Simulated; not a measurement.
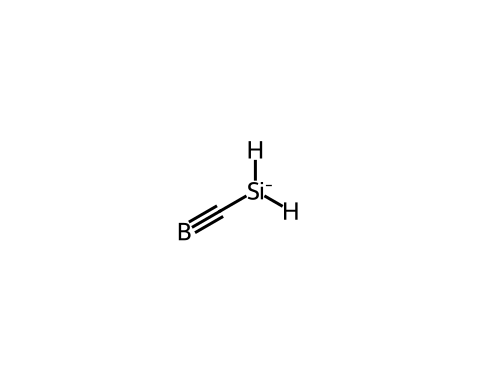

The drawing above gives the connectivity. Charge −1, singlet. The geometry was computed by an optimisation with PBE0-D4/def2-TZVPD. No frequency run is at hand to confirm it as a minimum.

Describe the 3D structure.

Formula CH₂BSi⁻. Its SMILES string is `B#C[SiH2-]`. Among its groups: Si–H bond. The point group is C2v. All atoms lie on one plane. Coordination: 1 C linear; 1 Si trigonal planar.

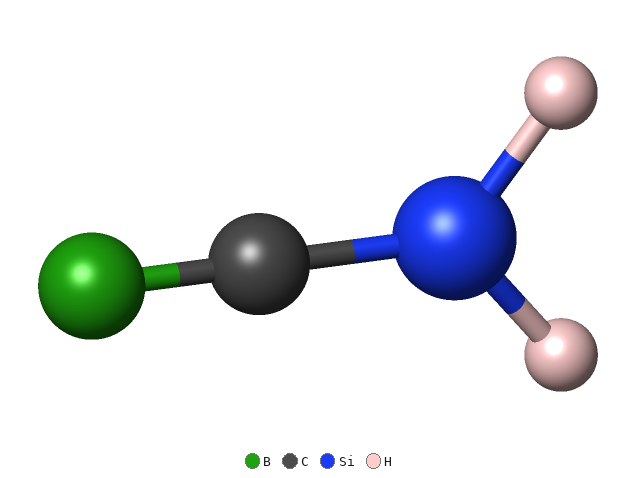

Time and hardware: the PBE0-D4/def2-TZVPD relaxation behind this (5 atoms in its input) took 18 s of wall time on 2 threads of Arm Neoverse V1. The host was shared with other jobs. The program was a development build.
